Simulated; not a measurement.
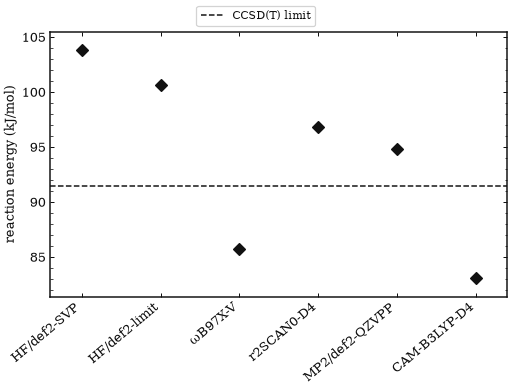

Electronic reaction energy of SnH₃I ([SnH3][I]) + CH₃FO (OCF) → CH₅FOSn (FC[O][SnH3]) + HI (I) (SMILES in brackets) at several levels (functionals in def2-TZVPP unless a basis is named), isolated molecules at PBE0-D4 triple-zeta geometries, minima by their frequencies, no zero-point or thermal terms. The line is frozen-core CCSD(T) at the basis limit (MP2 extrapolated from triple and quadruple zeta, plus CCSD(T) less MP2 in a smaller set). The distance of HF/def2-SVP and MP2/def2-QZVPP to the limit includes basis error. Core potentials past Kr. The limit lies 9.9 kJ/mol from CCSD(T)/def2-TZVPP, so the line itself is uncertain by a part of that.

**Which level comes closest to the line (CCSD(T) limit), and which misses most?**

Closest MP2/def2-QZVPP (94.8 kJ/mol), against 91.4 kJ/mol; farthest HF/def2-SVP (103.8 kJ/mol).

**Give the values.**

| level | kJ/mol | less CCSD(T) limit |
| --- | --- | --- |
| HF/def2-SVP | 103.8 | 12.4 |
| HF/def2-limit | 100.7 | 9.2 |
| ωB97X-V | 85.7 | −5.7 |
| r2SCAN0-D4 | 96.9 | 5.4 |
| MP2/def2-QZVPP | 94.8 | 3.4 |
| CAM-B3LYP-D4 | 83.1 | −8.4 |
| CCSD(T) limit | 91.4 | 0.0 |

Known limits of this run: outer-core shells are correlated without core-valence functions, which makes the correlated values less sure; spin-orbit coupling is left out, and with Sn and I it can shift these values; one conformer of each flexible molecule.
